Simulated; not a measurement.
# TiC: single-point calculation

The run: single-point calculation of TiC (2 atoms in the cell). Method and program: DFT, PBE, PAW with the program's default frozen-core files, scalar-relativistic, no spin polarisation.

Its volume is 0.93 times that of the source entry. It belongs to a series of runs on one base structure; here: volume scaled by 0.93, to set the pressure. Figures and captions count atoms from 1; the log counts them from 0 in places.

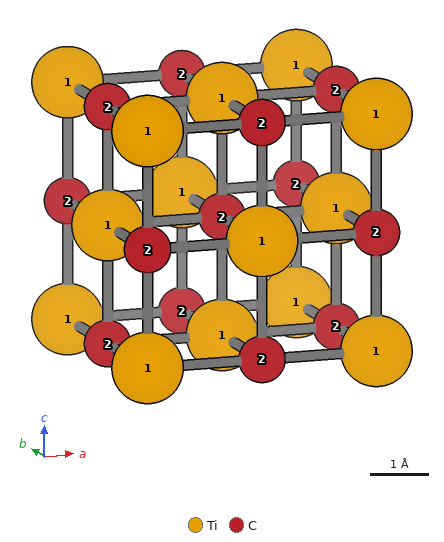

The structure as given in the input (ball-and-stick view of the cell 4 times as large as that of the calculation, set on its symmetry axes, seen slightly off an axis; atoms are numbered from 1 in the order of the input).

The input:
```yaml
crystal:
  lattice:
    - [0.0, 2.1146115433, 2.1146115433]
    - [2.1146115433, 0.0, 2.1146115433]
    - [2.1146115433, 2.1146115433, 0.0]
  atoms:
    - { symbol: Ti, position: [0.0, 0.0, 0.0] }
    - { symbol: C, position: [0.5, 0.5, 0.5] }
kpoints:
  mp_grid: { grid: [16, 16, 16] }
scf:
  occupations: { method: fermi_dirac, width: 0.08 }
hamiltonian:
  xc: pbe
  pseudopotentials: { kind: paw }
output:
  forces: true
  stress: true
  eigenvalues: true
```

Run as:
```bash
dft run input.yaml --threads 1 --pin off --max-ram 3584MiB --backend cpu --events-out ev --progress --plain --runs-dir out
```

What the program printed:
```
Engine: dft, aarch64-unknown-linux-gnu
Pseudopotentials: kind: paw
Pseudopotential: Ti, paw, valence charge 12, recommended cutoff 420 eV (normal), Ti.paw
Pseudopotential: C, paw, valence charge 4, recommended cutoff 420 eV (normal), C.paw
Functional definition: PBE
  parameter kappa = 0.804
  parameter beta = 0.06672455060314922
  exchange = pbe_x(kappa = kappa, mu = beta*pi^2/3)
  correlation = pbe_c(beta = beta)
Crystal: 2 atoms, lattice volume = 18.911 Å³
Basis set: ecut = 420 eV, 339 PW (Γ), exchange–correlation on 40×40×40 points (8 copies of the dense FFT grid, shifted against one another)
Bands: 12, of which v1, the nominal top of the filled ones, is band 8 counted from 1 (7 counted from 0)
Symmetry: 48 space group operations
Space group: Fm-3m (ITA 225), of the structure as read, at distance tolerance 2.7e-5 Å
k-points: 145 of 4096
Non-local potential: Ti, projectors of the file, l = 0: 3, l = 1: 2, l = 2: 3, l = 3: 1
Non-local potential: C, projectors of the file, l = 0: 2, l = 1: 2, l = 2: 1
PAW form: soft (Blöchl's): semilocal exchange-correlation on the pseudo side does not see the compensation charge
PAW one-centre angular grid: Ti, 590 points (default); XC on 64 Gauss nodes
PAW one-centre angular grid: C, 110 points (default); XC on 64 Gauss nodes
Initial density: superposition of atomic densities (neutral atoms: chi_scale 0, normalization atom), corrected by the library's trained network
Initial wavefunctions: pseudopotential atomic-orbital guess
Functional: x = pbe(κ = 0.804, μ = 0.2195149727645171), c = pbe(β = 0.06672455060314922)
SCF iter   1: F=—  HF=-2752.187207 eV  |F-HF|=—  |Δ(HF+E_count)|=         —  Δρ=3.99e-3  dr2=2.50e-3  ethr=1.77e-3  ⟨swp⟩=4.4  Hψ=8747  notcnv=0
preconditioner: auto → none  [metal: Δε(μ)=0.059 eV  Ē_g=8.334 eV  σ=0.080 eV  W_gap=0.18  n_scr=8 (ndim 8)  ℏωp=24.2 eV  f_vac=0.000  D(μ)=0.31/eV (n_scr^D=0)  sad-step TF]
SCF iter   2: F=—  HF=-2752.186731 eV  |F-HF|=—  |Δ(HF+E_count)|=   4.76e-4  Δρ=2.61e-3  dr2=1.21e-3  ethr=1.56e-5  ⟨swp⟩=1.0  Hψ=2901  notcnv=0
SCF iter   3: F=—  HF=-2752.186548 eV  |F-HF|=—  |Δ(HF+E_count)|=   1.83e-4  Δρ=2.16e-4  dr2=2.13e-6  ethr=7.58e-6  ⟨swp⟩=2.2  Hψ=2045  notcnv=0
SCF iter   4: F=—  HF=-2752.186554 eV  |F-HF|=—  |Δ(HF+E_count)|=   6.35e-6  Δρ=2.74e-5  dr2=6.41e-8  ethr=1.33e-8  ⟨swp⟩=2.6  Hψ=2805  notcnv=0
iter 5 did not close the SCF: its close was put off for the readings that it lacked (scf_convergence_deferred on its scf_iter line)
SCF iter   5: F=-2752.186554 eV  HF=-2752.186554 eV  |F-HF|=3.30e-9  |Δ(HF+E_count)|=   1.86e-9  Δρ=5.61e-6  dr2=5.19e-9  ethr=4.00e-10  ⟨swp⟩=2.0  Hψ=2861  notcnv=0
SCF iter   6: F=-2752.186554 eV  HF=-2752.186554 eV  |F-HF|=6.37e-12  |Δ(HF+E_count)|=   1.35e-9  Δρ=4.85e-7  dr2=2.52e-11  ethr=3.25e-11  ⟨swp⟩=2.0  Hψ=5284  notcnv=0
SCF 1 converged in 6 iterations: F = -2752.186554 eV  dr2 = 2.52e-11
  greatest PAW one-centre occupation: 0.999 electrons in one spin orbital (limit 2), on the Ti atom at site 0 (counted from 0), in its partial waves of l = 0
```

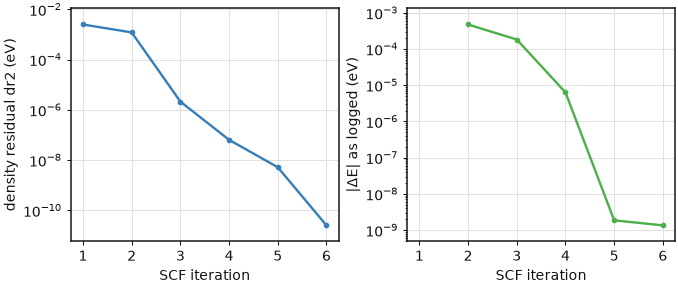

Convergence of the self-consistent field: density residual dr2 and size of the energy change against the SCF iteration. The residual falls at every step.

```
SCF converged after 6 iterations
Free energy (F): -2752.186554 eV
Harris-Foulkes:  -2752.186554 eV  (|F-HF|=6.37e-12)
Internal energy: -2752.180148 eV  (E = F + TS)
E sigma→0 (E₀):  -2752.183351 eV
Entropy (-TS):   -0.006406 eV (-3.203 meV/atom)
Fermi energy:    15.956826 eV
--- Per-component energies (eV) ---
  E_band       = -90.334630
  E_kinetic    = 367.006158
  E_local      = -732.333129  (includes V_loc(G=0)·N_el)
  E_nonlocal   = 32.363436
  E_hartree    = 302.284344
  E_xc         = -148.757201
  E_vxc        = -185.899502  (∫ρ·V_xc dr)
  E_paw        = -1145.806693  (= ΣΔE_a)
  E_vpaw       = -176.040563  (= ΣTr[D̂ρ^β])
  E_aug_tail   = 0.000174  (compensation charges beyond the density's cutoff)
  E_ewald      = -1426.937236
  E_smearing   = -0.006406  (= −TS)
  E_closure    = 0.000000  (closes the sum)
  Σ components = -2752.186554   (vs F -2752.186554, Δ=0.00e0)
--- Forces (eV/Å), atoms counted from 1 ---
  atom   1  Ti    -0.00000000     0.00000000    -0.00000000
  atom   2  C      0.00000000     0.00000000     0.00000000
  max |Σ_I F_I| component: 1.84e-30 eV/Å
--- Stress (GPa, compression-positive) ---
       21.072660       0.000000       0.000000
        0.000000      21.072660      -0.000000
        0.000000       0.000000      21.072660
  P = ⅓ Tr σ = 21.0727 GPa (210.727 kbar)
--- Band table (eV; the first three rows and the last of 145) ---
  k-point 0: bands = ["-40.3755", "-16.3696", "-16.3696", "-16.3696", "3.2316", "16.6797", "16.6797", "16.6797", "17.7256", "17.7256", "17.7256", "17.8406"]
  k-point 1: bands = ["-40.3717", "-16.3956", "-16.3719", "-16.3719", "3.3288", "16.1998", "16.4587", "16.4587", "17.0557", "17.0557", "18.0007", "18.8749"]
  k-point 2: bands = ["-40.3608", "-16.4689", "-16.3785", "-16.3785", "3.6139", "15.2716", "15.6338", "15.6338", "17.1444", "17.1444", "18.3798", "20.0287"]
  k-point 144: bands = ["-40.2403", "-16.7638", "-16.7638", "-16.5982", "6.2402", "12.6860", "12.6860", "13.0817", "19.0040", "19.0040", "19.8579", "21.6975"]
```

Key numbers:

- outcome: converged
- space group (tolerance 0.01 Å): Fm-3m (225)
- electrons treated: 16
- free energy: −2752.1866 eV
- Fermi energy: 15.957 eV
- pressure: 21.07 GPa
- largest force (length of the vector): under 0.001 eV/Å
- hardware: 1 thread of Arm Neoverse V1, 24 GiB of memory available, shared host
- wall time: 2.2 s
- peak memory: 0.31 GiB

Remarks:

The cell is under a pressure of 21 GPa at this level, so it is not at its equilibrium volume.
